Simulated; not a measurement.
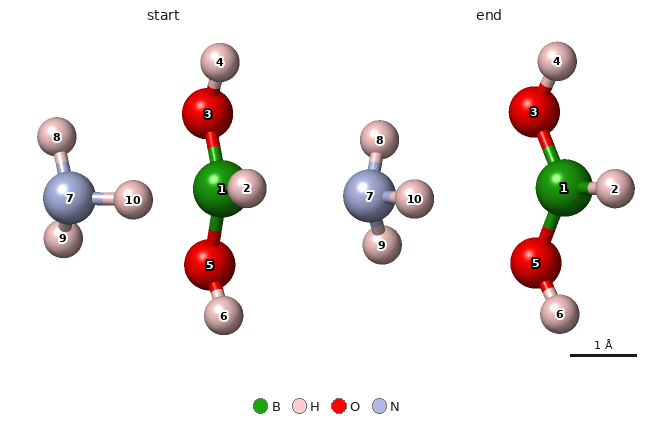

The structure of BNH₆O₂ before (left) and after (right) a relaxation, at one scale.

A ball-and-stick model, seen from a free direction.

The run was meant to prepare an end point of a later path (reaction) calculation, from a guessed geometry; whether the relaxed structure still is that end point isn't judged here.

Computed with RHF/def2-SVP. Settings: no spin polarisation; force threshold 0.03 eV/Å; at most 50 steps.

Q: What changed between the two?

A: The energy falls by 0.256 eV in 10 accepted moves (11 points after the start). Largest force component: 1.3 eV/Å at the start, 0.0064 eV/Å at the end. The line search rejected the trial step at point 10 of the run, counted from 0. The forces were under the threshold at step 9 (counted from 0), but the run went on from there. H10 moves most after the best rigid fit: 0.85 Å. By element the largest moves are H 0.85 Å, N 0.41 Å, B 0.29 Å, O 0.04 Å. Among the contacts that change: N7–H10 1.025 → 1.005 Å, B1–H2 1.196 → 1.207 Å.

Limits of the set-up: Hartree-Fock leaves out electron correlation.

The run behind this (10 atoms in its input) took 6.6 s on one thread of AMD EPYC 9R45 (Zen 5), with a peak memory of 0.16 GiB. Command: `dft run input.yaml --threads 1 --pin off --max-ram 2048MiB --backend cpu --events-out ev --progress --plain --runs-dir out`. The host was shared, so the time is rough. The program was a development build.
